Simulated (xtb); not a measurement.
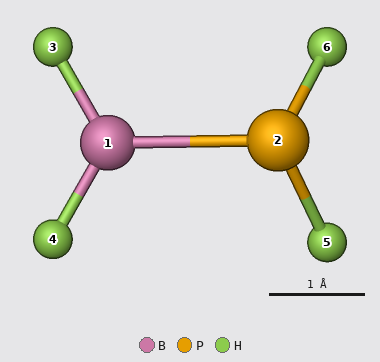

The structure as given in the input (ball-and-stick view, seen on its broad side; atoms are numbered from 1 in the order of the input). Bond lengths as drawn: B–H 1.17 Å, B–P 1.84 Å and H–P 1.38 Å.

## Single-point calculation, with input and output: BPH$_{4}$

System: BPH$_{4}$, SMILES BP.
Method: GFN1-xTB (xtb 6.7.1).

The geometry comes from this level: GFN2-xTB.

The input (start.xyz)
```
6

B      0.00266    -0.86796     0.11888
P      0.37874     0.92877     0.25963
H     -0.77746    -1.35119     0.84293
H      0.65923    -1.54087    -0.57593
H      0.59911     1.31905    -1.04372
H     -0.86227     1.51220     0.39821
```

File input.inp
```
$scc
   broydamp=0.05
$end
```

Machine: 1 thread of Intel Xeon @ 2.50GHz (Skylake/Cascade Lake), 189 GiB of memory available, shared host.

Run as:
```bash
xtb --scc --gfn 1 --input input.inp -P 1 -- start.xyz > xtb.out 2> xtb.err
```

Output
```
* xtb version 6.7.1
   ID    Z sym.   atoms
    1    5 B      1
    2   15 P      2
    3    1 H      3-6

           -------------------------------------------------
          |                Calculation Setup                |
           -------------------------------------------------

          program call               : xtb --scc --gfn 1 --input input.inp -P 1 -- start.xyz
          coordinate file            : start.xyz
          omp threads                :                     1

           -------------------------------------------------
          |                 G F N 1 - x T B                 |
           -------------------------------------------------

      * Hamiltonian:
        H0-scaling (s, p, d)           1.850000    2.250000    2.000000
        zeta-weighting                 0.000000
      * Dispersion:
        s8                             2.400000
        a1                             0.630000
        a2                             5.000000
        s9                             0.000000
      * Repulsion:
        kExp                           1.500000
        rExp                           1.000000
      * Coulomb:
        alpha                          2.000000
        third order                    atomic
        anisotropic                    false
      * Halogen bond correction:
        rad-scale                      1.300000
        damping                        0.440000

          ...................................................
          :                      SETUP                      :
          :.................................................:
          :  # basis functions                  22          :
          :  # atomic orbitals                  21          :
          :  # shells                           13          :
          :  # electrons                        12          :
          :  # halogen bonds                     0          :
          :  max. iterations                   250          :
          :  Hamiltonian                  GFN1-xTB          :
          :  restarted?                      false          :
          :  GBSA solvation                  false          :
          :  PC potential                    false          :
          :  electronic temp.          300.0000000     K    :
          :  accuracy                    1.0000000          :
          :  -> integral cutoff          0.2500000E+02      :
          :  -> integral neglect         0.1000000E-07      :
          :  -> SCF convergence          0.1000000E-05 Eh   :
          :  -> wf. convergence          0.2000000E-04 e    :
          :  Broyden damping             0.0500000          :
          :  net charge                          0          :
          :  unpaired electrons                  0          :
          ...................................................

 iter      E             dE          RMSdq      gap      omega  full diag
   1     -6.1700063 -0.617001E+01  0.607E+00    3.08       0.0  T
   2     -6.1775958 -0.758941E-02  0.572E+00    3.16       1.0  T
   3     -6.1677382  0.985754E-02  0.271E+00    3.78       1.0  T
   4     -6.1806366 -0.128984E-01  0.149E+00    3.52       1.0  T
   5     -6.1904013 -0.976467E-02  0.924E-01    3.05       1.0  T
   6     -6.1921437 -0.174237E-02  0.559E-01    3.13       1.0  T
   7     -6.1932698 -0.112611E-02  0.593E-02    3.26       1.0  T
   8     -6.1932718 -0.204978E-05  0.502E-02    3.26       1.0  T
   9     -6.1932753 -0.344631E-05  0.145E-02    3.26       2.8  T
  10     -6.1932759 -0.667476E-06  0.767E-03    3.26       5.3  T
  11     -6.1932760 -0.486295E-07  0.496E-03    3.26       8.2  T
  12     -6.1932761 -0.151035E-06  0.635E-05    3.26     643.0  T
  13     -6.1932761  0.224070E-10  0.108E-04    3.26     377.5  T

   *** convergence criteria satisfied after 13 iterations ***

         #    Occupation            Energy/Eh            Energy/eV
      -------------------------------------------------------------
         1        2.0000           -0.7332735             -19.9534
         2        2.0000           -0.5545497             -15.0901
         3        2.0000           -0.5065877             -13.7850
         4        2.0000           -0.4647168             -12.6456
         5        2.0000           -0.4537688             -12.3477
         6        2.0000           -0.4001171             -10.8877 (HOMO)
         7                         -0.2803316              -7.6282 (LUMO)
         8                         -0.1638888              -4.4596
         9                         -0.1400121              -3.8099
        10                         -0.0848801              -2.3097
        11                         -0.0736921              -2.0053
       ...                                ...                  ...
        21                          1.2718149              34.6078
      -------------------------------------------------------------
                  HL-Gap            0.1197855 Eh            3.2595 eV
             Fermi-level           -0.3402243 Eh           -9.2580 eV

 SCC (total)                   0 d,  0 h,  0 min,  0.008 sec
 SCC setup                      ...        0 min,  0.000 sec (  1.497%)
 Dispersion                     ...        0 min,  0.000 sec (  0.576%)
 classical contributions        ...        0 min,  0.000 sec (  0.243%)
 integral evaluation            ...        0 min,  0.002 sec ( 20.033%)
 iterations                     ...        0 min,  0.003 sec ( 36.163%)
 molecular gradient             ...        0 min,  0.003 sec ( 38.667%)
 printout                       ...        0 min,  0.000 sec (  2.604%)

         :::::::::::::::::::::::::::::::::::::::::::::::::::::
         ::                     SUMMARY                     ::
         :::::::::::::::::::::::::::::::::::::::::::::::::::::
         :: total energy              -6.128945074354 Eh    ::
         :: gradient norm              0.023185332065 Eh/a0 ::
         :: HOMO-LUMO gap              3.259529104954 eV    ::
         ::.................................................::
         :: SCC energy                -6.193276134118 Eh    ::
         :: -> electrostatic           0.001471584949 Eh    ::
         :: repulsion energy           0.065561269607 Eh    ::
         :: dispersion energy         -0.001230209843 Eh    ::
         :: halogen bond corr.         0.000000000000 Eh    ::
         :: add. restraining           0.000000000000 Eh    ::
         :: total charge               0.000000000000 e     ::
         :::::::::::::::::::::::::::::::::::::::::::::::::::::

           -------------------------------------------------
          |                Property Printout                |
           -------------------------------------------------

    * Orbital Energies and Occupations

         #    Occupation            Energy/Eh            Energy/eV
      -------------------------------------------------------------
         1        2.0000           -0.7332735             -19.9534
         2        2.0000           -0.5545497             -15.0901
         3        2.0000           -0.5065877             -13.7850
         4        2.0000           -0.4647168             -12.6456
         5        2.0000           -0.4537688             -12.3477
         6        2.0000           -0.4001171             -10.8877 (HOMO)
         7                         -0.2803316              -7.6282 (LUMO)
         8                         -0.1638888              -4.4596
         9                         -0.1400121              -3.8099
        10                         -0.0848801              -2.3097
        11                         -0.0736921              -2.0053
        12                         -0.0542593              -1.4765
        13                         -0.0467670              -1.2726
        14                         -0.0337261              -0.9177
        15                          0.0163161               0.4440
        16                          0.0553204               1.5053
        17                          0.2558996               6.9634
       ...                                ...                  ...
        21                          1.2718149              34.6078
      -------------------------------------------------------------
                  HL-Gap            0.1197855 Eh            3.2595 eV
             Fermi-level           -0.3402243 Eh           -9.2580 eV

  Mulliken/CM5 charges         n(s)   n(p)   n(d)
     1B     0.16740 -0.08619   1.017  1.816  0.000
     2P    -0.08113 -0.23074   1.730  3.298  0.053
     3H    -0.07917  0.03111   1.079  0.000  0.000
     4H    -0.07918  0.03106   1.079  0.000  0.000
     5H     0.03603  0.12737   0.964  0.000  0.000
     6H     0.03606  0.12739   0.964  0.000  0.000

Wiberg/Mayer (AO) data.
largest (>0.10) Wiberg bond orders for each atom

 ---------------------------------------------------------------------------
     #   Z sym  total        # sym  WBO       # sym  WBO       # sym  WBO
 ---------------------------------------------------------------------------
     1   5 B    3.256 --     2 P    1.247     3 H    0.964     4 H    0.964
     2  15 P    3.175 --     1 B    1.247     5 H    0.946     6 H    0.946
     3   1 H    0.998 --     1 B    0.964
     4   1 H    0.998 --     1 B    0.964
     5   1 H    1.005 --     2 P    0.946
     6   1 H    1.005 --     2 P    0.946
 ---------------------------------------------------------------------------

Topologies differ in total number of bonds
Writing topology from bond orders to xtbtopo.mol

 dipole moment from electron density (au)
     X       Y       Z
  -0.2526   0.1429  -0.2750  total (Debye):    1.016

           -------------------------------------------------
          | TOTAL ENERGY               -6.128945074354 Eh   |
          | GRADIENT NORM               0.023185332065 Eh/α |
          | HOMO-LUMO GAP               3.259529104954 eV   |
           -------------------------------------------------

------------------------------------------------------------------------
------------------------------------------------------------------------
 total:
 *  cpu-time:     0 d,  0 h,  0 min,  0.019 sec
 * ratio c/w:     1.000 speedup
 SCF:
 *  cpu-time:     0 d,  0 h,  0 min,  0.008 sec
 * ratio c/w:     1.000 speedup
```

Standard error
```
normal termination of xtb
```

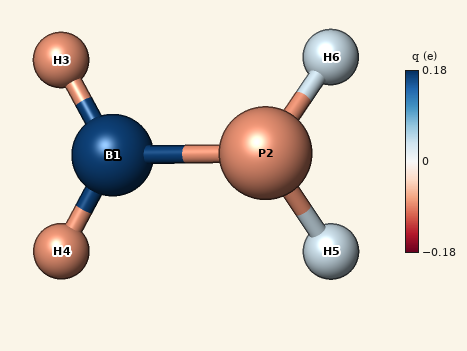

Mulliken charges, as the colour of each atom (ball-and-stick view, seen at a tilt; atoms are numbered from 1 in the order of the input). By element: B +0.17, P −0.08 and H −0.08 to +0.04 e.

Summary

| quantity | value |
| --- | --- |
| outcome | converged |
| electrons treated | 12 |
| total energy | −6.128945 hartree |
| dispersion energy | −0.001230 hartree |
| basis functions | 22 |
| HOMO | −10.89 eV |
| LUMO | −7.63 eV |
| dipole moment | 1.02 D |
| peak memory | 0.071 GiB |

Notes

Settings chosen away from the usual ones: method = gfn1-xtb; task = energy; x = {"broyden_damping": 0.05}.
